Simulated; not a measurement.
# B2Se: one candidate structure, part 2 of 4

Where does B2Se go from the start given, 2H molybdenite type (P6_3/mmc, No. 194)?

DFT PBE, scalar-relativistic, plane waves, PAW. The steps go on from the part before.

### Step 3. Coarse relaxation (candidate A)

The input, input.yaml:

```yaml
crystal:
  lattice:
    - [2.7932329401, 0.0, 0.0]
    - [-1.39661647, 2.4190106848, 0.0]
    - [0.0, 0.0, 10.8645307173]
  atoms:
    - { symbol: B, position: [0.3333333333, 0.6666666667, 0.6275] }
    - { symbol: B, position: [0.6666666667, 0.3333333333, 0.1275] }
    - { symbol: B, position: [0.3333333333, 0.6666666667, 0.8725] }
    - { symbol: B, position: [0.6666666667, 0.3333333333, 0.3725] }
    - { symbol: Se, position: [0.3333333333, 0.6666666667, 0.25] }
    - { symbol: Se, position: [0.6666666667, 0.3333333333, 0.75] }
basis:
  ecutwfc: 420
kpoints:
  mp_grid: { grid: [6, 6, 2] }
hamiltonian:
  xc: pbe
scf:
  occupations: { method: gaussian, width: 0.1 }
  lower_state_search: "off"
output:
  forces: true
  stress: true
  eigenvalues: true
relax:
  adjacent_minimum: "off"
  f_tol: 0.04
  max_steps: 70
  cell: { stress_tol: 0.4 }
```

The run is started by

```bash
> dft run input.yaml --threads 1 --pin off --max-ram 2560MiB --backend cpu --events-out ev --progress --plain --runs-dir out
```

The program printed:

```text
Warning: RAYON_NUM_THREADS=1 ignored (pool sized by the plan → 1); use --threads N
Engine: dft, aarch64-unknown-linux-gnu
Pseudopotentials: kind: paw
Pseudopotential: B, paw, valence charge 3, recommended cutoff 420 eV (normal), B.paw
Pseudopotential: Se, paw, valence charge 16, recommended cutoff 420 eV (normal), Se.paw
Functional definition: PBE
  parameter kappa = 0.804
  parameter beta = 0.06672455060314922
  exchange = pbe_x(kappa = kappa, mu = beta*pi^2/3)
  correlation = pbe_c(beta = beta)
Crystal: 6 atoms, lattice volume = 73.410 Å³
Basis set: ecut = 420 eV, 1453 PW (Γ), exchange–correlation on 40×40×150 points (8 copies of the dense FFT grid, shifted against one another)
Bands: 28, of which v1, the nominal top of the filled ones, is band 22 counted from 1 (21 counted from 0)
Symmetry: 24 space group operations
Space group: P63/mmc (ITA 194), of the structure as read, at distance tolerance 4.2e-5 Å
k-points: 14 of 72
Non-local potential: B, projectors of the file, l = 0: 2, l = 1: 2, l = 2: 1
Non-local potential: Se, projectors of the file, l = 0: 2, l = 1: 2, l = 2: 3, l = 3: 1
PAW form: soft (Blöchl's): semilocal exchange-correlation on the pseudo side does not see the compensation charge
PAW one-centre angular grid: B, 110 points (default); XC on 64 Gauss nodes
PAW one-centre angular grid: Se, 590 points (default); XC on 64 Gauss nodes
Initial density: superposition of atomic densities (neutral atoms: chi_scale 0, normalization atom), corrected by the library's trained network
Initial wavefunctions: pseudopotential atomic-orbital guess
Functional: x = pbe(κ = 0.804, μ = 0.2195149727645171), c = pbe(β = 0.06672455060314922)
SCF iter   1: F=—  HF=-11546.628151 eV  |F-HF|=—  |Δ(HF+E_count)|=         —  Δρ=9.17e-3  dr2=6.69e-2  ethr=1.77e-3  ⟨swp⟩=5.4  Hψ=1685  notcnv=0
preconditioner: auto → none  [insulator: Δε(μ)=0.148 eV  Ē_g=9.703 eV  σ=0.100 eV  W_gap=0.54  n_scr=8 (ndim 8)  ℏωp=21.2 eV  f_vac=0.000  D(μ)=7.18/eV (n_scr^D=80)  ε∞_Penn≈5.8]
SCF iter   2: F=—  HF=-11546.617266 eV  |F-HF|=—  |Δ(HF+E_count)|=   1.09e-2  Δρ=4.88e-3  dr2=1.86e-2  ethr=1.52e-4  ⟨swp⟩=2.1  Hψ=670  notcnv=0  defer=18
SCF iter   3: F=—  HF=-11546.616482 eV  |F-HF|=—  |Δ(HF+E_count)|=   7.85e-4  Δρ=1.59e-3  dr2=4.26e-3  ethr=4.24e-5  ⟨swp⟩=2.0  Hψ=472  notcnv=0  defer=18
SCF iter   4: F=—  HF=-11546.616238 eV  |F-HF|=—  |Δ(HF+E_count)|=   2.44e-4  Δρ=8.05e-4  dr2=2.47e-4  ethr=9.68e-6  ⟨swp⟩=2.0  Hψ=477  notcnv=0  defer=18
SCF iter   5: F=—  HF=-11546.616369 eV  |F-HF|=—  |Δ(HF+E_count)|=   1.31e-4  Δρ=1.19e-4  dr2=5.90e-6  ethr=5.61e-7  ⟨swp⟩=2.3  Hψ=496  notcnv=0  defer=18
SCF iter   6: F=—  HF=-11546.616368 eV  |F-HF|=—  |Δ(HF+E_count)|=   1.09e-6  Δρ=1.32e-5  dr2=4.46e-8  ethr=2.27e-10  ⟨swp⟩=7.3  Hψ=2026  notcnv=0
SCF iter   7: F=-11546.616368 eV  HF=-11546.616368 eV  |F-HF|=2.49e-10  |Δ(HF+E_count)|=   9.59e-8  Δρ=1.28e-6  dr2=9.54e-10  ethr=1.01e-10  ⟨swp⟩=2.4  Hψ=1277  notcnv=0
SCF 1 converged in 7 iterations: F = -11546.616368 eV  dr2 = 9.54e-10
relax step   1: F+E_penalty+E_count = -11546.61636803 eV  Δ(F+E_penalty+E_count) = +0.000e0 eV  max|allowed force component| = 1.753e0 eV/Å  Δτ_max = 0.0000 Å  P = +29.846 GPa  Ω = 73.410 Å³  (7 SCF iters, dr2 threshold 1.00e-7 eV, accepted)
Crystal: 6 atoms, lattice volume = 78.759 Å³
Basis set: ecut = 420 eV, 1523 PW (Γ), exchange–correlation on 40×40×150 points (8 copies of the dense FFT grid, shifted against one another)
Initial density: handed on by an earlier stage of this run
Initial wavefunctions: those handed on with the density
iter 1 solved again at ethr=1.66e-4 eV; its pass at ethr=3.10e-3 eV (dr2=7.30e-2 eV) is discarded
SCF iter   1: F=—  HF=-11548.456394 eV  |F-HF|=—  |Δ(HF+E_count)|=         —  Δρ=9.16e-3  dr2=7.32e-2  ethr=1.66e-4  ⟨swp⟩=1.6  Hψ=2493  notcnv=0
preconditioner: auto → none  [insulator: Δε(μ)=0.170 eV  Ē_g=9.323 eV  σ=0.100 eV  W_gap=0.70  n_scr=14 (ndim 8)  ℏωp=20.5 eV  f_vac=0.000  D(μ)=3.99/eV (n_scr^D=40)  ε∞_Penn≈5.8]
SCF iter   2: F=—  HF=-11548.435483 eV  |F-HF|=—  |Δ(HF+E_count)|=   2.09e-2  Δρ=2.42e-3  dr2=5.78e-3  ethr=1.66e-4  ⟨swp⟩=2.2  Hψ=627  notcnv=0
SCF iter   3: F=—  HF=-11548.434962 eV  |F-HF|=—  |Δ(HF+E_count)|=   5.21e-4  Δρ=1.14e-3  dr2=1.45e-3  ethr=1.31e-5  ⟨swp⟩=2.0  Hψ=601  notcnv=0
SCF iter   4: F=—  HF=-11548.434792 eV  |F-HF|=—  |Δ(HF+E_count)|=   1.71e-4  Δρ=4.33e-4  dr2=6.94e-5  ethr=3.30e-6  ⟨swp⟩=2.4  Hψ=630  notcnv=0
SCF iter   5: F=—  HF=-11548.434848 eV  |F-HF|=—  |Δ(HF+E_count)|=   5.60e-5  Δρ=6.06e-5  dr2=2.19e-6  ethr=1.58e-7  ⟨swp⟩=2.0  Hψ=623  notcnv=0
SCF iter   6: F=-11548.434847 eV  HF=-11548.434847 eV  |F-HF|=4.07e-8  |Δ(HF+E_count)|=   3.91e-7  Δρ=1.34e-5  dr2=5.42e-8  ethr=1.36e-9  ⟨swp⟩=6.9  Hψ=2044  notcnv=0
SCF 2 converged in 6 iterations: F = -11548.434847 eV  dr2 = 5.42e-8
relax step   2: F+E_penalty+E_count = -11548.43484734 eV  Δ(F+E_penalty+E_count) = -1.818e0 eV  max|allowed force component| = 1.083e0 eV/Å  Δτ_max = 0.0307 Å  P = +14.884 GPa  Ω = 78.759 Å³  energy of the carried Pulay correction = -3.680e-3 eV  (6 SCF iters, dr2 threshold 6.00e-7 eV, accepted)
Crystal: 6 atoms, lattice volume = 80.923 Å³
Basis set: ecut = 420 eV, 1569 PW (Γ), exchange–correlation on 40×40×150 points (8 copies of the dense FFT grid, shifted against one another)
iter 1 solved again at ethr=1.93e-4 eV; its pass at ethr=3.10e-3 eV (dr2=8.47e-2 eV) is discarded
SCF iter   1: F=—  HF=-11549.546638 eV  |F-HF|=—  |Δ(HF+E_count)|=         —  Δρ=6.87e-3  dr2=8.44e-2  ethr=1.93e-4  ⟨swp⟩=1.8  Hψ=2682  notcnv=0
preconditioner: auto → Kerker (q_TF=auto, 2.465 Å⁻¹)  [metal: Δε(μ)=0.033 eV  Ē_g=9.042 eV  σ=0.100 eV  W_gap=0.18  n_scr=24 (ndim 8)  ℏωp=20.2 eV  f_vac=0.000  D(μ)=7.41/eV (n_scr^D=78)]
SCF iter   2: F=—  HF=-11549.534290 eV  |F-HF|=—  |Δ(HF+E_count)|=   1.23e-2  Δρ=3.78e-3  dr2=2.98e-2  ethr=1.92e-4  ⟨swp⟩=1.6  Hψ=460  notcnv=0
SCF iter   3: F=—  HF=-11549.527790 eV  |F-HF|=—  |Δ(HF+E_count)|=   6.50e-3  Δρ=1.09e-3  dr2=1.85e-3  ethr=6.78e-5  ⟨swp⟩=2.1  Hψ=652  notcnv=0
SCF iter   4: F=—  HF=-11549.527190 eV  |F-HF|=—  |Δ(HF+E_count)|=   5.99e-4  Δρ=7.15e-4  dr2=5.18e-4  ethr=4.20e-6  ⟨swp⟩=2.0  Hψ=669  notcnv=0
SCF iter   5: F=—  HF=-11549.527146 eV  |F-HF|=—  |Δ(HF+E_count)|=   4.47e-5  Δρ=1.55e-4  dr2=2.56e-5  ethr=1.18e-6  ⟨swp⟩=2.1  Hψ=511  notcnv=0
SCF iter   6: F=—  HF=-11549.527154 eV  |F-HF|=—  |Δ(HF+E_count)|=   7.83e-6  Δρ=4.66e-5  dr2=2.11e-6  ethr=5.83e-8  ⟨swp⟩=2.0  Hψ=615  notcnv=0
SCF iter   7: F=-11549.527155 eV  HF=-11549.527155 eV  |F-HF|=1.63e-8  |Δ(HF+E_count)|=   1.16e-6  Δρ=1.08e-5  dr2=1.12e-7  ethr=1.36e-9  ⟨swp⟩=7.1  Hψ=2007  notcnv=0
SCF 3 converged in 7 iterations: F = -11549.527155 eV  dr2 = 1.12e-7
relax step   3: F+E_penalty+E_count = -11549.52715469 eV  Δ(F+E_penalty+E_count) = -1.092e0 eV  max|allowed force component| = 1.021e0 eV/Å  Δτ_max = 0.0647 Å  P = +4.318 GPa  Ω = 80.923 Å³  energy of the carried Pulay correction = -5.096e-3 eV  (7 SCF iters, dr2 threshold 6.00e-7 eV, accepted)
[... from here on, the SCF cycles and remarks between the steps are left out ...]
relax step   4: F+E_penalty+E_count = -11550.37992130 eV  Δ(F+E_penalty+E_count) = -8.528e-1 eV  max|allowed force component| = 1.536e0 eV/Å  Δτ_max = 0.0893 Å  P = -0.749 GPa  Ω = 79.073 Å³  energy of the carried Pulay correction = -3.888e-3 eV  (6 SCF iters, dr2 threshold 6.00e-7 eV, accepted)
relax step   5: F+E_penalty+E_count = -11551.26176094 eV  Δ(F+E_penalty+E_count) = -8.818e-1 eV  max|allowed force component| = 1.786e0 eV/Å  Δτ_max = 0.1043 Å  P = -2.555 GPa  Ω = 75.579 Å³  energy of the carried Pulay correction = -1.524e-3 eV  (6 SCF iters, dr2 threshold 6.00e-7 eV, accepted)
relax step   6: F+E_penalty+E_count = -11552.30105540 eV  Δ(F+E_penalty+E_count) = -1.039e0 eV  max|allowed force component| = 1.915e0 eV/Å  Δτ_max = 0.1634 Å  P = -0.861 GPa  Ω = 69.785 Å³  energy of the carried Pulay correction = +2.650e-3 eV  (7 SCF iters, dr2 threshold 6.00e-7 eV, accepted)
relax step   7: F+E_penalty+E_count = -11553.55549924 eV  Δ(F+E_penalty+E_count) = -1.254e0 eV  max|allowed force component| = 2.393e0 eV/Å  Δτ_max = 0.1949 Å  P = +4.201 GPa  Ω = 64.378 Å³  energy of the carried Pulay correction = +6.863e-3 eV  (7 SCF iters, dr2 threshold 6.00e-7 eV, accepted)
relax step   8: F+E_penalty+E_count = -11554.51911549 eV  Δ(F+E_penalty+E_count) = -9.636e-1 eV  max|allowed force component| = 2.015e0 eV/Å  Δτ_max = 0.1949 Å  P = +13.371 GPa  Ω = 60.457 Å³  energy of the carried Pulay correction = +1.013e-2 eV  (8 SCF iters, dr2 threshold 6.00e-7 eV, accepted)
relax step   9: F+E_penalty+E_count = -11555.74421100 eV  Δ(F+E_penalty+E_count) = -1.225e0 eV  max|allowed force component| = 1.533e0 eV/Å  Δτ_max = 0.1951 Å  P = +10.491 GPa  Ω = 62.319 Å³  energy of the carried Pulay correction = +8.556e-3 eV  (6 SCF iters, dr2 threshold 6.00e-7 eV, accepted)
relax step  10: F+E_penalty+E_count = -11556.75148068 eV  Δ(F+E_penalty+E_count) = -1.007e0 eV  max|allowed force component| = 1.320e0 eV/Å  Δτ_max = 0.1950 Å  P = +9.933 GPa  Ω = 64.780 Å³  energy of the carried Pulay correction = +6.539e-3 eV  (7 SCF iters, dr2 threshold 6.00e-7 eV, accepted)
relax step  11: F+E_penalty+E_count = -11557.69604268 eV  Δ(F+E_penalty+E_count) = -9.446e-1 eV  max|allowed force component| = 9.971e-1 eV/Å  Δτ_max = 0.1951 Å  P = +1.906 GPa  Ω = 70.205 Å³  energy of the carried Pulay correction = +2.336e-3 eV  (7 SCF iters, dr2 threshold 6.00e-7 eV, accepted)
relax step  12: F+E_penalty+E_count = -11558.25676548 eV  Δ(F+E_penalty+E_count) = -5.607e-1 eV  max|allowed force component| = 2.121e-1 eV/Å  Δτ_max = 0.1950 Å  P = -3.260 GPa  Ω = 73.495 Å³  energy of the carried Pulay correction = -6.024e-5 eV  (7 SCF iters, dr2 threshold 6.00e-7 eV, accepted)
relax step  13: F+E_penalty+E_count = -11558.35337166 eV  Δ(F+E_penalty+E_count) = -9.661e-2 eV  max|allowed force component| = 7.107e-2 eV/Å  Δτ_max = 0.0056 Å  P = -1.918 GPa  Ω = 72.376 Å³  energy of the carried Pulay correction = +7.425e-4 eV  (6 SCF iters, dr2 threshold 6.00e-7 eV, accepted)
relax step  14: F+E_penalty+E_count = -11558.39355108 eV  Δ(F+E_penalty+E_count) = -4.018e-2 eV  max|allowed force component| = 1.376e-1 eV/Å  Δτ_max = 0.0118 Å  P = +1.095 GPa  Ω = 70.414 Å³  energy of the carried Pulay correction = +2.180e-3 eV  (6 SCF iters, dr2 threshold 6.00e-7 eV, accepted)
relax step  15: F+E_penalty+E_count = -11558.38026964 eV  Δ(F+E_penalty+E_count) = +1.328e-2 eV  max|allowed force component| = 5.563e-2 eV/Å  Δτ_max = 0.0206 Å  P = -0.409 GPa  Ω = 71.685 Å³  energy of the carried Pulay correction = +1.244e-3 eV  (6 SCF iters, dr2 threshold 6.00e-7 eV, rejected (line search))
relax step  16: F+E_penalty+E_count = -11558.39878075 eV  Δ(F+E_penalty+E_count) = -5.230e-3 eV  max|allowed force component| = 8.366e-2 eV/Å  Δτ_max = 0.0210 Å  P = -0.255 GPa  Ω = 71.408 Å³  energy of the carried Pulay correction = +1.447e-3 eV  (7 SCF iters, accepted)
relax step  17: F+E_penalty+E_count = -11558.39975384 eV  Δ(F+E_penalty+E_count) = -9.731e-4 eV  max|allowed force component| = 4.435e-2 eV/Å  Δτ_max = 0.0116 Å  P = -0.194 GPa  Ω = 71.235 Å³  energy of the carried Pulay correction = +1.574e-3 eV  (6 SCF iters, dr2 threshold 4.37e-7 eV, accepted)
relax step  18: F+E_penalty+E_count = -11558.40018050 eV  Δ(F+E_penalty+E_count) = -4.267e-4 eV  max|allowed force component| = 4.622e-3 eV/Å  Δτ_max = 0.0042 Å  P = -0.084 GPa  Ω = 71.209 Å³  energy of the carried Pulay correction = +1.593e-3 eV  (6 SCF iters, dr2 threshold 6.00e-7 eV, accepted)
Basis set: ecut = 420 eV, 1375 PW (Γ), exchange–correlation on 40×40×128 points (8 copies of the dense FFT grid, shifted against one another)
Initial wavefunctions: pseudopotential atomic-orbital guess (no wavefunctions were taken with the density)
iter 1 solved again at ethr=6.15e-8 eV; its pass at ethr=3.10e-3 eV (dr2=2.71e-5 eV) is discarded
SCF iter   1: F=—  HF=-11558.405714 eV  |F-HF|=—  |Δ(HF+E_count)|=         —  Δρ=8.89e-4  dr2=2.00e-5  ethr=6.15e-8  ⟨swp⟩=2.9  Hψ=2615  notcnv=0
preconditioner: auto → none  [insulator: Δε(μ)=0.218 eV  Ē_g=9.874 eV  σ=0.100 eV  W_gap=0.52  n_scr=12 (ndim 8)  ℏωp=21.6 eV  f_vac=0.000  D(μ)=1.10/eV (n_scr^D=4)  ε∞_Penn≈5.8]
SCF iter   2: F=—  HF=-11558.407529 eV  |F-HF|=—  |Δ(HF+E_count)|=   1.81e-3  Δρ=4.47e-4  dr2=4.93e-6  ethr=4.54e-8  ⟨swp⟩=1.9  Hψ=493  notcnv=0
SCF iter   3: F=—  HF=-11558.408136 eV  |F-HF|=—  |Δ(HF+E_count)|=   6.07e-4  Δρ=1.11e-5  dr2=2.11e-8  ethr=1.12e-8  ⟨swp⟩=2.0  Hψ=523  notcnv=0
SCF iter   4: F=—  HF=-11558.408136 eV  |F-HF|=—  |Δ(HF+E_count)|=   2.37e-7  Δρ=1.48e-6  dr2=5.28e-10  ethr=4.80e-11  ⟨swp⟩=2.0  Hψ=691  notcnv=0
iter 5 did not close the SCF: its close was put off for the readings that it lacked (scf_convergence_deferred on its scf_iter line)
SCF iter   5: F=-11558.408136 eV  HF=-11558.408136 eV  |F-HF|=1.09e-9  |Δ(HF+E_count)|=  9.08e-10  Δρ=7.89e-7  dr2=7.50e-11  ethr=1.20e-12  ⟨swp⟩=2.0  Hψ=683  notcnv=0
SCF iter   6: F=-11558.408136 eV  HF=-11558.408136 eV  |F-HF|=2.36e-11  |Δ(HF+E_count)|=   1.09e-9  Δρ=1.09e-7  dr2=1.60e-12  ethr=1.00e-12  ⟨swp⟩=2.4  Hψ=1110  notcnv=0
SCF 19 converged in 6 iterations: F = -11558.408136 eV  dr2 = 1.60e-12
relax step  19: F+E_penalty+E_count = -11558.40813598 eV  Δ(F+E_penalty+E_count) = -7.955e-3 eV  max|allowed force component| = 2.920e-3 eV/Å  Δτ_max = 0.0000 Å  P = +0.055 GPa  Ω = 71.209 Å³  stress off target by 1.88e-1 GPa  SCF on the basis re-selected at this cell (its energy is not comparable with the rows above)  (6 SCF iters)
basis re-selected at this cell: Δ(F+E_penalty+E_count) = -7.955e-3 eV, ΔP = +0.139 GPa vs the last step (what re-selecting the basis moved, of the pressure what is left beyond the Pulay correction that the steps carried, after the strain that the cell walked since its last selection, with what the two solves' SCF thresholds leave and, on support functions, any second-order correction that the steps lacked; it is no measure of the basis error at this ecutwfc). The dense FFT grid was sized anew with the basis: this SCF ran on 20×20×64 points, the steps before it on 20×20×75, so part of this shift can come from that change (see relax.cell in the input reference). This SCF's stress stands 1.88e-1 GPa from its target on what of the cell is left free (relax.cell.stress_tol is 4.00e-1 GPa) and its largest allowed force component is 2.92e-3 eV/Å (relax.f_tol is 4.00e-2 eV/Å): within both
SCF converged after 6 iterations
Free energy (F): -11558.408136 eV
Harris-Foulkes:  -11558.408136 eV  (|F-HF|=2.36e-11)
Internal energy: -11558.402645 eV  (E = F + TS)
E sigma→0 (E₀):  -11558.405391 eV
Entropy (-TS):   -0.005491 eV (-0.915 meV/atom)
Fermi energy:    9.780058 eV
--- Per-component energies (eV) ---
  E_band       = -681.948417
  E_kinetic    = 419.446594
  E_local      = -4902.676179  (includes V_loc(G=0)·N_el)
  E_nonlocal   = -1138.002697
  E_hartree    = 2430.342045
  E_xc         = -333.340452
  E_vxc        = -344.398334  (∫ρ·V_xc dr)
  E_paw        = -4139.129956  (= ΣΔE_a)
  E_vpaw       = 422.999326  (= ΣTr[D̂ρ^β])
  E_aug_tail   = -0.001220  (compensation charges beyond the density's cutoff)
  E_ewald      = -3895.040781
  E_smearing   = -0.005491  (= −TS)
  E_closure    = -0.000000  (closes the sum)
  Σ components = -11558.408136   (vs F -11558.408136, Δ=0.00e0)
--- Forces (eV/Å), atoms counted from 1 ---
  atom   1  B      0.00000000     0.00000000    -0.00292025
  atom   2  B      0.00000000     0.00000000    -0.00292025
  atom   3  B      0.00000000    -0.00000000     0.00292025
  atom   4  B      0.00000000     0.00000000     0.00292025
  atom   5  Se     0.00000000     0.00000000     0.00000000
  atom   6  Se    -0.00000000    -0.00000000     0.00000000
  max |Σ_I F_I| component: 9.25e-17 eV/Å
--- Stress (GPa, compression-positive) ---
       -0.010837      -0.000000       0.000000
       -0.000000      -0.010837       0.000000
        0.000000       0.000000       0.187810
  P = ⅓ Tr σ = 0.0554 GPa (0.554 kbar)
--- Band table (eV; the first three rows and the last of 14) ---
  k-point 0: bands = ["-38.7845", "-38.7845", "-38.7845", "-38.7845", "-38.7283", "-38.7283", "-38.7263", "-38.7263", "-38.7263", "-38.7263", "-6.3327", "-5.9782", "-1.9188", "0.6366", "2.0513", "8.0130", "9.0210", "10.6693", "10.6693", "11.4478", "11.4478", "12.2685", "12.2685", "13.6408", "13.6408", "16.3172", "16.5559", "18.1110"]
  k-point 1: bands = ["-38.7845", "-38.7845", "-38.7845", "-38.7845", "-38.7283", "-38.7283", "-38.7263", "-38.7263", "-38.7263", "-38.7263", "-6.1710", "-6.1710", "-1.0352", "-1.0352", "4.6279", "4.6279", "10.9429", "10.9429", "10.9429", "10.9429", "12.8116", "12.8116", "13.0433", "13.0433", "13.0433", "13.0433", "17.8914", "17.8914"]
  k-point 2: bands = ["-38.7846", "-38.7846", "-38.7811", "-38.7811", "-38.7276", "-38.7276", "-38.7267", "-38.7267", "-38.7265", "-38.7265", "-5.8413", "-5.4938", "-1.4324", "1.0708", "2.5014", "8.1149", "8.1892", "9.3194", "9.5011", "9.5653", "9.7842", "10.5814", "11.5898", "11.6183", "12.9995", "16.8374", "16.8690", "17.5298"]
  k-point 13: bands = ["-38.7769", "-38.7769", "-38.7769", "-38.7769", "-38.7300", "-38.7300", "-38.7299", "-38.7299", "-38.7201", "-38.7201", "-2.8905", "-2.8905", "2.6908", "2.6908", "4.3785", "4.3785", "4.6231", "4.6231", "4.9646", "4.9646", "6.9128", "6.9128", "8.4224", "8.4224", "12.6509", "12.6509", "17.0626", "17.0626"]
--- Relaxed structure (18 steps of the walk, 17 accepted, 1 SCFs on fresh bases) ---
  F+E_penalty+E_count = -11558.40813598 eV   max|allowed force component| = 2.920e-3 eV/Å   (the final SCF, on the basis selected at the relaxed cell)
  cell:  # Å, volume = 71.2094 Å³
    - [2.9706258375986234, -3.070072942640915e-11, 0.0]
    - [-1.485312918772724, 2.572637440514185, 0.0]
    - [0.0, 0.0, 9.317746128592526]
  atoms:
    - { symbol: B, position: [0.3333333333333332, 0.6666666666666666, 0.47885927645005355] }
    - { symbol: B, position: [0.6666666666666665, 0.3333333333333333, -0.021140723549946446] }
    - { symbol: B, position: [0.3333333333333332, 0.6666666666666666, 1.0211407235499463] }
    - { symbol: B, position: [0.6666666666666665, 0.3333333333333333, 0.5211407235499464] }
    - { symbol: Se, position: [0.3333333333333332, 0.6666666666666666, 0.25] }
    - { symbol: Se, position: [0.6666666666666665, 0.3333333333333333, 0.75] }
```

It took 37 s on 1 thread of Arm Neoverse V2, shared host; peak memory 0.34 GiB.

Relaxation path:

```
step  energy from step 1 (eV/cell)  largest force component (eV/Å)  pressure (GPa)  volume (Å³)
   1                        0.0000                          1.7532           29.85        73.41
   2                       -1.8185                          1.0827           14.88        78.76
   3                       -2.9108                          1.0207            4.32        80.92
   4                       -3.7636                          1.5359           -0.75        79.07
   5                       -4.6454                          1.7864           -2.56        75.58
   6                       -5.6847                          1.9148           -0.86        69.78
   7                       -6.9391                          2.3928            4.20        64.38
   8                       -7.9027                          2.0154           13.37        60.46
   9                       -9.1278                          1.5326           10.49        62.32
  10                      -10.1351                          1.3201            9.93        64.78
  11                      -11.0797                          0.9971            1.91        70.20
  12                      -11.6404                          0.2121           -3.26        73.49
  13                      -11.7370                          0.0711           -1.92        72.38
  14                      -11.7772                          0.1376            1.10        70.41
  15                      -11.7639                          0.0556           -0.41        71.69
  16                      -11.7824                          0.0837           -0.26        71.41
  17                      -11.7834                          0.0443           -0.19        71.24
  18                      -11.7838                          0.0046           -0.08        71.21
  19                      -11.7918                          0.0029            0.06        71.21
```

Step 1 is the start. Step 19 repeats the geometry before it on a plane-wave basis chosen anew for that cell, so its energy need not be comparable with the rows above. Step 15 was tried and not accepted.

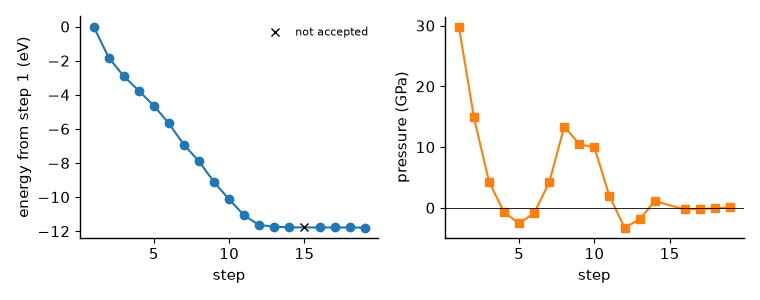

Energy and pressure along the relaxation.

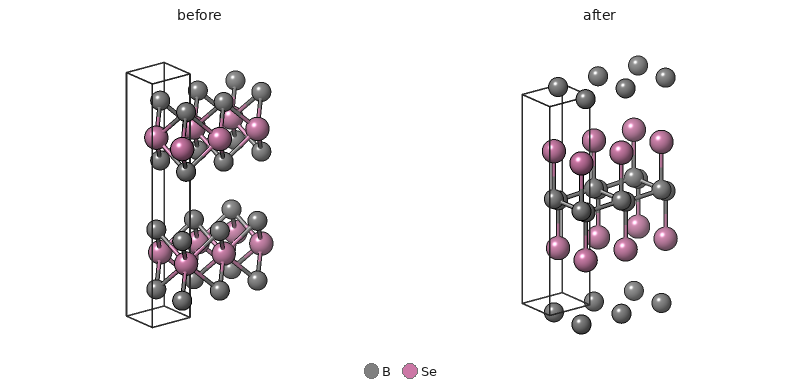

The structure before (left) and after (right) the relaxation, drawn at the same scale.

|  | before | after | change |
| --- | --- | --- | --- |
| a (Å) | 2.793 | 2.971 | +6.4 % |
| b (Å) | 2.793 | 2.971 | +6.4 % |
| c (Å) | 10.865 | 9.318 | -14.2 % |
| volume (Å³/atom) | 12.24 | 11.87 | -3.0 % |
| shortest distance (Å) | 2.091 | 1.760 | -15.8 % |
| space group (0.01 Å) | P6_3/mmc | P6_3/mmc | same |

The run keeps the 24 symmetry operations of the start, so it could not have lowered the symmetry.

(Continued in part 3 of 4.)
